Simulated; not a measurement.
# MgTiCd: one candidate of a structure search

Aim: relax a trial structure of MgTiCd and see where it ends.

Computed with an electronic-structure code (DFT PBE, scalar-relativistic, plane waves, PAW, unless a step's input says otherwise).

1 further run of the same task is left out (for a known fault of the program).

## (1) Starting point

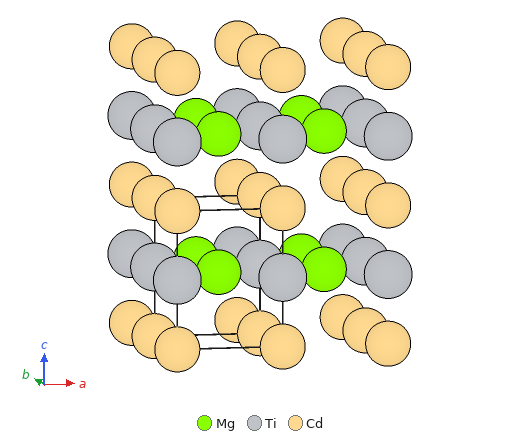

The starting structure, seen slightly off an axis (magnesium green, titanium light grey, cadmium orange). 2×2×2 cells are drawn. Atoms on the faces are drawn again on the opposite ones.

Coordinates:

```cif
data_structure
_symmetry_space_group_name_H-M 'P4/mmm'
_symmetry_Int_Tables_number 123
_cell_length_a 3.6654
_cell_length_b 3.6654
_cell_length_c 4.7368
_cell_angle_alpha 90.000
_cell_angle_beta 90.000
_cell_angle_gamma 90.000
_cell_volume 63.64
loop_
_atom_site_label
_atom_site_type_symbol
_atom_site_symmetry_multiplicity
_atom_site_Wyckoff_symbol
_atom_site_fract_x
_atom_site_fract_y
_atom_site_fract_z
_atom_site_occupancy
Mg1 Mg 1 d 0.50000 0.50000 0.50000 1
Ti1 Ti 1 b 0.00000 0.00000 0.50000 1
Cd1 Cd 1 a 0.00000 0.00000 0.00000 1
```

Recipe of the guess: random cell by space group and Wyckoff sites (P4/mmm, No. 123). Its size is a rough estimate.

## (2) Probe: one point on a coarse mesh

input.yaml

```yaml
crystal:
  lattice:
    - [3.66541991, 0.0, 0.0]
    - [0.0, 3.66541991, 0.0]
    - [0.0, 0.0, 4.73680211]
  atoms:
    - { symbol: Mg, position: [0.5, 0.5, 0.5] }
    - { symbol: Ti, position: [0.0, 0.0, 0.5] }
    - { symbol: Cd, position: [0.0, 0.0, 0.0] }
basis:
  ecutwfc: 420
kpoints:
  mp_grid: { grid: [6, 6, 4] }
hamiltonian:
  xc: pbe
scf:
  occupations: { method: gaussian, width: 0.1 }
  lower_state_search: "off"
output:
  forces: true
  stress: true
  eigenvalues: true
```

Command:

```
$ dft run input.yaml --threads 1 --pin off --max-ram 2560MiB --backend cpu --events-out ev --progress --plain --runs-dir out
```

The log of the run, shortened:

```text
[...]
SCF converged after 8 iterations
Free energy (F): -12673.776955 eV
[...]
E sigma→0 (E₀):  -12673.770483 eV
Entropy (-TS):   -0.012944 eV (-4.315 meV/atom)
Fermi energy:    10.091364 eV
[...]
--- Forces (eV/Å), atoms counted from 1 ---
  atom   1  Mg     0.00000000     0.00000000     0.00000000
  atom   2  Ti    -0.00000000     0.00000000     0.00000000
  atom   3  Cd    -0.00000000     0.00000000     0.00000000
[...]
--- Stress (GPa, compression-positive) ---
        9.520571       0.000000       0.000000
        0.000000       9.520571       0.000000
        0.000000       0.000000      38.616146
  P = ⅓ Tr σ = 19.2191 GPa (192.191 kbar)
--- Band table (eV; the first three rows and the last of 30) ---
  k-point 0: bands = ["-92.7187", "-65.1797", "-53.9773", "-53.6643", "-53.6643", "-46.5407", "-31.9494", "-31.9494", "-31.9255", "-22.9485", "-22.8574", "-22.8574", "0.5916", "1.2002", "1.2002", "1.4512", "1.7570", "3.3699", "8.2035", "9.4454", "10.0688", "11.1239", "11.5698", "11.5698", [...]
[...]
```

It took 3 s on 1 thread of Arm Neoverse V1, shared host; peak memory 0.35 GiB.

From the probe: pressure 19.2 GPa, largest force 0.00 eV/Å, gap on this mesh none (metal). A cheap, loose relaxation comes first.

## (3) Rough relaxation on the coarse mesh

Changes to input.yaml since step 2:

```diff
@@ -22 +22,6 @@
   eigenvalues: true
+relax:
+  adjacent_minimum: "off"
+  f_tol: 0.04
+  max_steps: 70
+  cell: { stress_tol: 0.4 }
```

Command:

```
$ dft run input.yaml --threads 1 --pin off --max-ram 2560MiB --backend cpu --events-out ev --progress --plain --runs-dir out
```

The log of the run:

```text
Warning: RAYON_NUM_THREADS=1 ignored (pool sized by the plan → 1); use --threads N
Engine: dft, aarch64-unknown-linux-gnu
Pseudopotentials: kind: paw
Pseudopotential: Mg, paw, valence charge 10, recommended cutoff 420 eV (normal), Mg.paw
Pseudopotential: Ti, paw, valence charge 12, recommended cutoff 420 eV (normal), Ti.paw
Pseudopotential: Cd, paw, valence charge 20, recommended cutoff 420 eV (normal), Cd.paw
Functional definition: PBE
  parameter kappa = 0.804
  parameter beta = 0.06672455060314922
  exchange = pbe_x(kappa = kappa, mu = beta*pi^2/3)
  correlation = pbe_c(beta = beta)
Crystal: 3 atoms, lattice volume = 63.640 Å³
Basis set: ecut = 420 eV, 1223 PW (Γ), exchange–correlation on 50×50×64 points (8 copies of the dense FFT grid, shifted against one another)
Bands: 26, of which v1, the nominal top of the filled ones, is band 21 counted from 1 (20 counted from 0)
Symmetry: 16 space group operations
Space group: P4/mmm (ITA 123), of the structure as read, at distance tolerance 4.0e-5 Å
k-points: 30 of 144
Non-local potential: Mg, projectors of the file, l = 0: 3, l = 1: 2, l = 2: 1
Non-local potential: Ti, projectors of the file, l = 0: 3, l = 1: 2, l = 2: 3, l = 3: 1
Non-local potential: Cd, projectors of the file, l = 0: 3, l = 1: 2, l = 2: 2, l = 3: 1
PAW form: soft (Blöchl's): semilocal exchange-correlation on the pseudo side does not see the compensation charge
PAW one-centre angular grid: Mg, 110 points (default); XC on 64 Gauss nodes
PAW one-centre angular grid: Ti, 590 points (default); XC on 64 Gauss nodes
PAW one-centre angular grid: Cd, 590 points (default); XC on 64 Gauss nodes
Initial density: superposition of atomic densities (neutral atoms: chi_scale 0, normalization atom), corrected by the library's trained network
Initial wavefunctions: pseudopotential atomic-orbital guess
Functional: x = pbe(κ = 0.804, μ = 0.2195149727645171), c = pbe(β = 0.06672455060314922)
SCF iter   1: F=—  HF=-12673.787250 eV  |F-HF|=—  |Δ(HF+E_count)|=         —  Δρ=6.03e-3  dr2=4.20e-2  ethr=1.77e-3  ⟨swp⟩=5.4  Hψ=2939  notcnv=0
preconditioner: auto → LDOS  [metal: Δε(μ)=0.091 eV  Ē_g=7.685 eV  σ=0.100 eV  W_gap=0.48  n_scr=18 (ndim 8)  ℏωp=19.7 eV  f_vac=0.015  D(μ)=2.36/eV (n_scr^D=18)  β→1.0]
SCF iter   2: F=—  HF=-12673.777659 eV  |F-HF|=—  |Δ(HF+E_count)|=   9.59e-3  Δρ=3.35e-3  dr2=3.24e-3  ethr=9.99e-5  ⟨swp⟩=2.0  Hψ=1383  notcnv=0  defer=3
SCF iter   3: F=—  HF=-12673.777156 eV  |F-HF|=—  |Δ(HF+E_count)|=   5.03e-4  Δρ=1.20e-3  dr2=9.41e-4  ethr=7.70e-6  ⟨swp⟩=2.0  Hψ=1247  notcnv=0  defer=3
SCF iter   4: F=—  HF=-12673.776935 eV  |F-HF|=—  |Δ(HF+E_count)|=   2.20e-4  Δρ=4.82e-4  dr2=1.34e-4  ethr=2.24e-6  ⟨swp⟩=2.0  Hψ=1005  notcnv=0  defer=3
SCF iter   5: F=—  HF=-12673.776923 eV  |F-HF|=—  |Δ(HF+E_count)|=   1.23e-5  Δρ=2.54e-4  dr2=2.17e-5  ethr=3.19e-7  ⟨swp⟩=2.0  Hψ=1322  notcnv=0  defer=3
SCF iter   6: F=—  HF=-12673.776954 eV  |F-HF|=—  |Δ(HF+E_count)|=   3.09e-5  Δρ=7.90e-5  dr2=1.40e-6  ethr=5.17e-8  ⟨swp⟩=2.1  Hψ=1291  notcnv=0  defer=3
SCF iter   7: F=—  HF=-12673.776955 eV  |F-HF|=—  |Δ(HF+E_count)|=   1.09e-6  Δρ=2.01e-5  dr2=1.54e-7  ethr=3.34e-9  ⟨swp⟩=2.2  Hψ=1175  notcnv=0  defer=3
SCF iter   8: F=-12673.776955 eV  HF=-12673.776955 eV  |F-HF|=4.04e-9  |Δ(HF+E_count)|=   4.91e-8  Δρ=3.58e-6  dr2=3.71e-9  ethr=2.38e-10  ⟨swp⟩=6.2  Hψ=2986  notcnv=0
SCF 1 converged in 8 iterations: F = -12673.776955 eV  dr2 = 3.71e-9
relax step   1: F+E_penalty+E_count = -12673.77695493 eV  Δ(F+E_penalty+E_count) = +0.000e0 eV  max|allowed force component| = 3.027e-29 eV/Å  Δτ_max = 0.0000 Å  P = +19.219 GPa  Ω = 63.640 Å³  (8 SCF iters, dr2 threshold 1.00e-7 eV, accepted)
Crystal: 3 atoms, lattice volume = 68.777 Å³
Basis set: ecut = 420 eV, 1337 PW (Γ), exchange–correlation on 50×50×64 points (8 copies of the dense FFT grid, shifted against one another)
Initial density: handed on by an earlier stage of this run
Initial wavefunctions: those handed on with the density
iter 1 solved again at ethr=6.35e-4 eV; its pass at ethr=3.10e-3 eV (dr2=2.67e-1 eV) is discarded
SCF iter   1: F=—  HF=-12674.503912 eV  |F-HF|=—  |Δ(HF+E_count)|=         —  Δρ=1.35e-2  dr2=2.67e-1  ethr=6.35e-4  ⟨swp⟩=1.5  Hψ=3857  notcnv=0
preconditioner: auto → LDOS  [metal: Δε(μ)=0.042 eV  Ē_g=7.535 eV  σ=0.100 eV  W_gap=0.23  n_scr=18 (ndim 8)  ℏωp=19.0 eV  f_vac=0.021  D(μ)=2.82/eV (n_scr^D=28)  β→1.0]
SCF iter   2: F=—  HF=-12674.461145 eV  |F-HF|=—  |Δ(HF+E_count)|=   4.28e-2  Δρ=5.95e-3  dr2=1.33e-2  ethr=6.35e-4  ⟨swp⟩=2.0  Hψ=1197  notcnv=0
SCF iter   3: F=—  HF=-12674.461501 eV  |F-HF|=—  |Δ(HF+E_count)|=   3.56e-4  Δρ=3.85e-3  dr2=1.02e-2  ethr=3.16e-5  ⟨swp⟩=2.0  Hψ=1626  notcnv=0  defer=1
SCF iter   4: F=—  HF=-12674.459285 eV  |F-HF|=—  |Δ(HF+E_count)|=   2.22e-3  Δρ=1.31e-3  dr2=2.02e-3  ethr=2.43e-5  ⟨swp⟩=2.0  Hψ=978  notcnv=0  defer=1
SCF iter   5: F=—  HF=-12674.458999 eV  |F-HF|=—  |Δ(HF+E_count)|=   2.86e-4  Δρ=2.98e-4  dr2=4.71e-5  ethr=4.81e-6  ⟨swp⟩=2.0  Hψ=844  notcnv=0  defer=1
SCF iter   6: F=—  HF=-12674.459174 eV  |F-HF|=—  |Δ(HF+E_count)|=   1.75e-4  Δρ=1.09e-4  dr2=5.25e-6  ethr=1.12e-7  ⟨swp⟩=2.0  Hψ=1090  notcnv=0  defer=1
SCF iter   7: F=—  HF=-12674.459175 eV  |F-HF|=—  |Δ(HF+E_count)|=   1.87e-6  Δρ=3.99e-5  dr2=6.63e-7  ethr=1.25e-8  ⟨swp⟩=2.0  Hψ=1090  notcnv=0  defer=1
SCF iter   8: F=-12674.459176 eV  HF=-12674.459176 eV  |F-HF|=1.80e-8  |Δ(HF+E_count)|=   2.10e-7  Δρ=1.02e-5  dr2=4.86e-8  ethr=7.14e-10  ⟨swp⟩=5.7  Hψ=3190  notcnv=0
SCF 2 converged in 8 iterations: F = -12674.459176 eV  dr2 = 4.86e-8
relax step   2: F+E_penalty+E_count = -12674.45917561 eV  Δ(F+E_penalty+E_count) = -6.822e-1 eV  max|allowed force component| = 1.546e-28 eV/Å  Δτ_max = 0.0000 Å  P = +11.497 GPa  Ω = 68.777 Å³  energy of the carried Pulay correction = -1.001e-3 eV  (8 SCF iters, dr2 threshold 3.00e-7 eV, accepted)
Crystal: 3 atoms, lattice volume = 74.630 Å³
Basis set: ecut = 420 eV, 1473 PW (Γ), exchange–correlation on 50×50×64 points (8 copies of the dense FFT grid, shifted against one another)
iter 1 solved again at ethr=4.98e-4 eV; its pass at ethr=3.10e-3 eV (dr2=2.09e-1 eV) is discarded
SCF iter   1: F=—  HF=-12674.897233 eV  |F-HF|=—  |Δ(HF+E_count)|=         —  Δρ=1.11e-2  dr2=2.10e-1  ethr=4.98e-4  ⟨swp⟩=1.5  Hψ=3901  notcnv=0
preconditioner: auto → LDOS  [metal: Δε(μ)=0.042 eV  Ē_g=7.233 eV  σ=0.100 eV  W_gap=0.23  n_scr=20 (ndim 8)  ℏωp=18.2 eV  f_vac=0.029  D(μ)=3.05/eV (n_scr^D=28)  β→1.0]
SCF iter   2: F=—  HF=-12674.864066 eV  |F-HF|=—  |Δ(HF+E_count)|=   3.32e-2  Δρ=5.36e-3  dr2=1.29e-2  ethr=4.98e-4  ⟨swp⟩=2.0  Hψ=1200  notcnv=0
SCF iter   3: F=—  HF=-12674.864047 eV  |F-HF|=—  |Δ(HF+E_count)|=   1.89e-5  Δρ=3.59e-3  dr2=9.72e-3  ethr=3.07e-5  ⟨swp⟩=2.0  Hψ=1572  notcnv=0  defer=2
SCF iter   4: F=—  HF=-12674.861999 eV  |F-HF|=—  |Δ(HF+E_count)|=   2.05e-3  Δρ=1.31e-3  dr2=2.24e-3  ethr=2.31e-5  ⟨swp⟩=2.0  Hψ=988  notcnv=0  defer=2
SCF iter   5: F=—  HF=-12674.861677 eV  |F-HF|=—  |Δ(HF+E_count)|=   3.22e-4  Δρ=3.01e-4  dr2=6.69e-5  ethr=5.33e-6  ⟨swp⟩=2.0  Hψ=853  notcnv=0  defer=2
SCF iter   6: F=—  HF=-12674.861947 eV  |F-HF|=—  |Δ(HF+E_count)|=   2.69e-4  Δρ=1.07e-4  dr2=6.41e-6  ethr=1.59e-7  ⟨swp⟩=2.0  Hψ=1042  notcnv=0  defer=2
SCF iter   7: F=—  HF=-12674.861949 eV  |F-HF|=—  |Δ(HF+E_count)|=   2.03e-6  Δρ=4.14e-5  dr2=8.08e-7  ethr=1.53e-8  ⟨swp⟩=2.0  Hψ=1080  notcnv=0  defer=2
SCF iter   8: F=-12674.861949 eV  HF=-12674.861949 eV  |F-HF|=1.26e-8  |Δ(HF+E_count)|=   3.08e-7  Δρ=1.09e-5  dr2=6.04e-8  ethr=7.14e-10  ⟨swp⟩=5.6  Hψ=3230  notcnv=0
SCF 3 converged in 8 iterations: F = -12674.861949 eV  dr2 = 6.04e-8
relax step   3: F+E_penalty+E_count = -12674.86194894 eV  Δ(F+E_penalty+E_count) = -4.028e-1 eV  max|allowed force component| = 4.617e-28 eV/Å  Δτ_max = 0.0000 Å  P = +5.750 GPa  Ω = 74.630 Å³  energy of the carried Pulay correction = -2.047e-3 eV  (8 SCF iters, dr2 threshold 3.00e-7 eV, accepted)
[... 13 lines left out ...]
relax step   4: F+E_penalty+E_count = -12675.03864736 eV  Δ(F+E_penalty+E_count) = -1.767e-1 eV  max|allowed force component| = 1.683e-29 eV/Å  Δτ_max = 0.0000 Å  P = +1.427 GPa  Ω = 81.058 Å³  energy of the carried Pulay correction = -3.099e-3 eV  (8 SCF iters, dr2 threshold 3.00e-7 eV, accepted)
[... 12 lines left out ...]
relax step   5: F+E_penalty+E_count = -12675.05424934 eV  Δ(F+E_penalty+E_count) = -1.560e-2 eV  max|allowed force component| = 3.300e-29 eV/Å  Δτ_max = 0.0000 Å  P = -0.197 GPa  Ω = 83.721 Å³  energy of the carried Pulay correction = -3.532e-3 eV  (7 SCF iters, dr2 threshold 3.00e-7 eV, accepted)
[... 9 lines left out ...]
relax step   6: F+E_penalty+E_count = -12675.05514118 eV  Δ(F+E_penalty+E_count) = -8.918e-4 eV  max|allowed force component| = 1.265e-29 eV/Å  Δτ_max = 0.0000 Å  P = -0.005 GPa  Ω = 83.489 Å³  energy of the carried Pulay correction = -3.488e-3 eV  (5 SCF iters, dr2 threshold 3.00e-7 eV, accepted)
[... 13 lines left out ...]
relax step   7: F+E_penalty+E_count = -12675.08350867 eV  Δ(F+E_penalty+E_count) = -2.837e-2 eV  max|allowed force component| = 4.372e-30 eV/Å  Δτ_max = 0.0000 Å  P = +0.678 GPa  Ω = 83.489 Å³  stress off target by 1.43e0 GPa  SCF on the basis re-selected at this cell (its energy is not comparable with the rows above)  (8 SCF iters)
[... 11 lines left out ...]
relax step   8: F+E_penalty+E_count = -12675.08853831 eV  Δ(F+E_penalty+E_count) = -5.030e-3 eV  max|allowed force component| = 3.524e-28 eV/Å  Δτ_max = 0.0000 Å  P = +0.187 GPa  Ω = 84.703 Å³  energy of the carried Pulay correction = -1.745e-4 eV  (6 SCF iters, dr2 threshold 3.00e-7 eV, accepted)
[... 10 lines left out ...]
relax step   9: F+E_penalty+E_count = -12675.08897081 eV  Δ(F+E_penalty+E_count) = -4.325e-4 eV  max|allowed force component| = 4.142e-30 eV/Å  Δτ_max = 0.0000 Å  P = +0.022 GPa  Ω = 85.133 Å³  energy of the carried Pulay correction = -2.417e-4 eV  (5 SCF iters, dr2 threshold 3.00e-7 eV, accepted)
iter 1 solved again at ethr=6.46e-8 eV; its pass at ethr=3.10e-3 eV (dr2=2.71e-5 eV) is discarded
SCF iter   1: F=—  HF=-12675.089094 eV  |F-HF|=—  |Δ(HF+E_count)|=         —  Δρ=1.04e-4  dr2=4.00e-7  ethr=6.46e-8  ⟨swp⟩=3.3  Hψ=4977  notcnv=0
preconditioner: auto → LDOS  [metal: Δε(μ)=0.019 eV  Ē_g=6.592 eV  σ=0.100 eV  W_gap=0.10  n_scr=20 (ndim 8)  ℏωp=17.1 eV  f_vac=0.036  D(μ)=4.11/eV (n_scr^D=36)  β→1.0]
SCF iter   2: F=—  HF=-12675.089183 eV  |F-HF|=—  |Δ(HF+E_count)|=   8.95e-5  Δρ=1.65e-5  dr2=1.61e-7  ethr=9.52e-10  ⟨swp⟩=2.0  Hψ=1414  notcnv=0
SCF iter   3: F=—  HF=-12675.089183 eV  |F-HF|=—  |Δ(HF+E_count)|=   1.02e-7  Δρ=9.37e-6  dr2=5.14e-8  ethr=3.83e-10  ⟨swp⟩=2.0  Hψ=1368  notcnv=0
SCF iter   4: F=—  HF=-12675.089183 eV  |F-HF|=—  |Δ(HF+E_count)|=   5.83e-8  Δρ=2.83e-6  dr2=5.69e-9  ethr=1.22e-10  ⟨swp⟩=2.0  Hψ=1236  notcnv=0
SCF iter   5: F=-12675.089183 eV  HF=-12675.089183 eV  |F-HF|=8.59e-10  |Δ(HF+E_count)|=   4.95e-9  Δρ=9.06e-7  dr2=7.25e-10  ethr=4.57e-12  ⟨swp⟩=4.0  Hψ=2533  notcnv=0
SCF 10 converged in 5 iterations: F = -12675.089183 eV  dr2 = 7.25e-10
relax step  10: F+E_penalty+E_count = -12675.08918308 eV  Δ(F+E_penalty+E_count) = -2.123e-4 eV  max|allowed force component| = 1.315e-31 eV/Å  Δτ_max = 0.0000 Å  P = +0.016 GPa  Ω = 85.133 Å³  stress off target by 5.84e-2 GPa  SCF on the basis re-selected at this cell (its energy is not comparable with the rows above)  (5 SCF iters)
basis re-selected at this cell: Δ(F+E_penalty+E_count) = -2.123e-4 eV, ΔP = -0.006 GPa vs the last step (what re-selecting the basis moved, of the pressure what is left beyond the Pulay correction that the steps carried, after the strain that the cell walked since its last selection, with what the two solves' SCF thresholds leave and, on support functions, any second-order correction that the steps lacked; it is no measure of the basis error at this ecutwfc). This SCF's stress stands 5.84e-2 GPa from its target on what of the cell is left free (relax.cell.stress_tol is 4.00e-1 GPa) and its largest allowed force component is 1.31e-31 eV/Å (relax.f_tol is 4.00e-2 eV/Å): within both
SCF converged after 5 iterations
Free energy (F): -12675.089183 eV
Harris-Foulkes:  -12675.089183 eV  (|F-HF|=8.59e-10)
Internal energy: -12675.068611 eV  (E = F + TS)
E sigma→0 (E₀):  -12675.078897 eV
Entropy (-TS):   -0.020573 eV (-6.858 meV/atom)
Fermi energy:    6.535973 eV
--- Per-component energies (eV) ---
  E_band       = -1118.040222
  E_kinetic    = 848.963736
  E_local      = -6704.756574  (includes V_loc(G=0)·N_el)
  E_nonlocal   = 138.494159
  E_hartree    = 2857.208707
  E_xc         = -299.850021
  E_vxc        = -376.408939  (∫ρ·V_xc dr)
  E_paw        = -5422.961483  (= ΣΔE_a)
  E_vpaw       = -738.750950  (= ΣTr[D̂ρ^β])
  E_aug_tail   = 0.000129  (compensation charges beyond the density's cutoff)
  E_ewald      = -4092.167264
  E_smearing   = -0.020573  (= −TS)
  E_closure    = -0.000000  (closes the sum)
  Σ components = -12675.089183   (vs F -12675.089183, Δ=0.00e0)
--- Forces (eV/Å), atoms counted from 1 ---
  atom   1  Mg     0.00000000     0.00000000     0.00000000
  atom   2  Ti     0.00000000    -0.00000000     0.00000000
  atom   3  Cd    -0.00000000     0.00000000     0.00000000
  max |Σ_I F_I| component: 1.97e-31 eV/Å
--- Stress (GPa, compression-positive) ---
       -0.004541       0.000000       0.000000
        0.000000      -0.004541       0.000000
        0.000000       0.000000       0.058389
  P = ⅓ Tr σ = 0.0164 GPa (0.164 kbar)
--- Band table (eV; the first three rows and the last of 30) ---
  k-point 0: bands = ["-95.5485", "-68.7557", "-56.6421", "-56.5754", "-56.5754", "-50.5416", "-35.5161", "-35.5140", "-35.5140", "-26.8135", "-26.8135", "-26.8098", "-1.7082", "-1.4396", "-1.4100", "-1.4100", "-1.2482", "1.0611", "4.5456", "6.1361", "6.1717", "7.3832", "7.6397", "7.6397", "9.4429", "10.6142"]
  k-point 1: bands = ["-95.5485", "-68.7557", "-56.6421", "-56.5754", "-56.5754", "-50.5414", "-35.5161", "-35.5140", "-35.5140", "-26.8135", "-26.8135", "-26.8111", "-1.6483", "-1.4387", "-1.4026", "-1.4026", "-1.2480", "1.3509", "3.6293", "6.1701", "6.2946", "7.3817", "7.5042", "7.5042", "10.4373", "11.0069"]
  k-point 2: bands = ["-95.5485", "-68.7557", "-56.6422", "-56.5754", "-56.5754", "-50.5413", "-35.5161", "-35.5140", "-35.5140", "-26.8136", "-26.8136", "-26.8125", "-1.5884", "-1.4378", "-1.3951", "-1.3951", "-1.2477", "2.0311", "2.5137", "6.1685", "6.3117", "7.3801", "7.3838", "7.3838", "11.5371", "11.5371"]
  k-point 29: bands = ["-95.5484", "-68.7556", "-56.6421", "-56.5760", "-56.5760", "-50.5397", "-35.5159", "-35.5159", "-35.5159", "-26.8283", "-26.8283", "-26.8098", "-1.5147", "-1.4718", "-1.4718", "-1.3903", "-1.1740", "5.0001", "5.9832", "6.2193", "6.2193", "6.4351", "7.0715", "7.0715", "8.1052", "8.4982"]
--- Relaxed structure (8 steps of the walk, 8 accepted, 2 SCFs on fresh bases) ---
  F+E_penalty+E_count = -12675.08918308 eV   max|allowed force component| = 1.315e-31 eV/Å   (the final SCF, on the basis selected at the relaxed cell)
  cell:  # Å, volume = 85.1335 Å³
    - [3.893374138412693, -1.1050959839838867e-34, 0.0]
    - [5.967518313512988e-34, 3.893374138412693, 0.0]
    - [0.0, 0.0, 5.616270750267874]
  atoms:
    - { symbol: Mg, position: [0.5, 0.5, 0.5] }
    - { symbol: Ti, position: [5.026840735878768e-35, 4.378602342242138e-36, 0.5] }
    - { symbol: Cd, position: [-4.070731865053239e-36, 3.1471204334865366e-36, 0.0] }
```

Run time: 35 s. Hardware: 1 thread of Arm Neoverse V1, shared host; peak memory 0.39 GiB.

Step by step:

```csv
step,E - E(step 1) (eV/cell),largest force component (eV/Å),pressure (GPa),volume (Å³)
1,0.0000,0.0000,19.22,63.64
2,-0.6822,0.0000,11.50,68.78
3,-1.0850,0.0000,5.75,74.63
4,-1.2617,0.0000,1.43,81.06
5,-1.2773,0.0000,-0.20,83.72
6,-1.2782,0.0000,-0.01,83.49
7,-1.3066,0.0000,0.68,83.49
8,-1.3116,0.0000,0.19,84.70
9,-1.3120,0.0000,0.02,85.13
10,-1.3122,0.0000,0.02,85.13
```

Step 1 is the start. Steps 7, 10 each repeat the geometry before them on a plane-wave basis chosen anew, so the energy can jump there without any move.

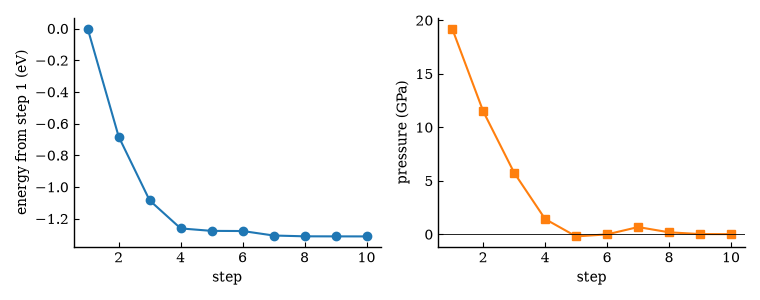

Energy and pressure along the relaxation.

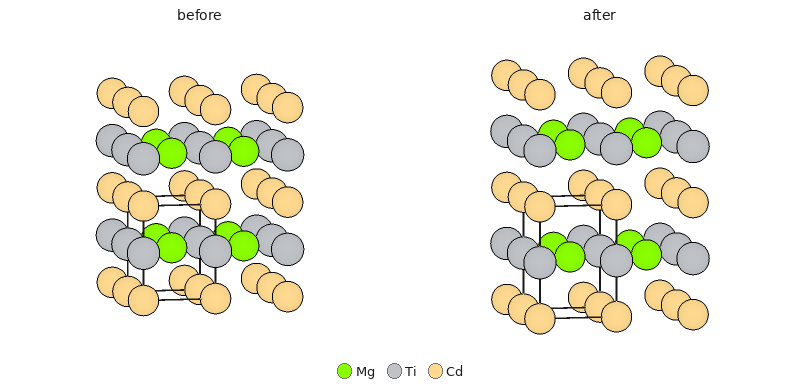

The structure before (left) and after (right) the relaxation, drawn at the same scale.

|  | before | after | change |
| --- | --- | --- | --- |
| a (Å) | 3.665 | 3.893 | +6.2 % |
| b (Å) | 3.665 | 3.893 | +6.2 % |
| c (Å) | 4.737 | 5.616 | +18.6 % |
| volume (Å³/atom) | 21.21 | 28.38 | +33.8 % |
| shortest distance (Å) | 2.368 | 2.753 | +16.2 % |
| space group (0.01 Å) | P4/mmm | P4/mmm | same |

The run keeps the 16 symmetry operations of the start, so it could not have lowered the symmetry.

(Continued in part 2 of 2.)
